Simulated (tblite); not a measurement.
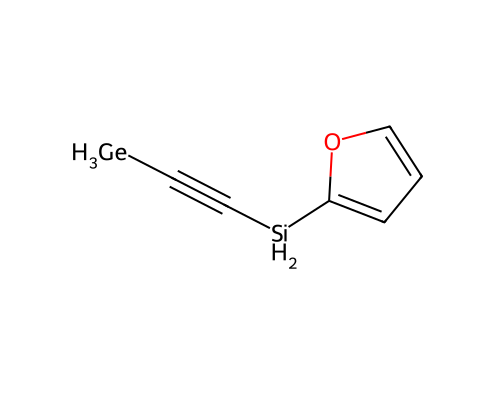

Simulated data, not a measurement (program: tblite).

Question: Write the SMILES.

Answer: [GeH3][C]#C[SiH2]c1ccco1

Question: Give the formula, hydrogens included.

Answer: C6H8GeOSi.

Time and hardware: the GFN2-xTB harmonic vibrations run behind this (17 atoms in its input) took 0.78 s on one thread of Arm Neoverse V1, with a peak memory of 0.18 GiB. The host was shared, so the time is rough.
